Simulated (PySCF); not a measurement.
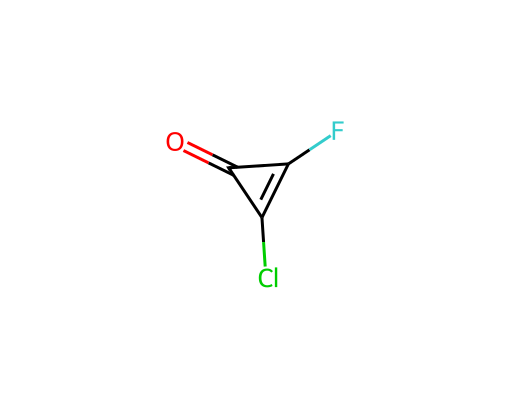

Source: calculation with PySCF.

Q: Transcribe the drawing into SMILES.

A: O=c1c(F)c1Cl

Q: Give the formula, hydrogens included.

A: C3ClFO.

Q: An optimisation with PBE0-D3(BJ)/def2-SVP gave a structure of which point group?

A: Cs.

Timing: the PBE0-D3(BJ)/def2-SVP geometry optimisation behind this (6 atoms in its input) took 11 s of wall time on one thread of Arm Neoverse V2, with a peak memory of 0.34 GiB. The host was shared with other jobs.
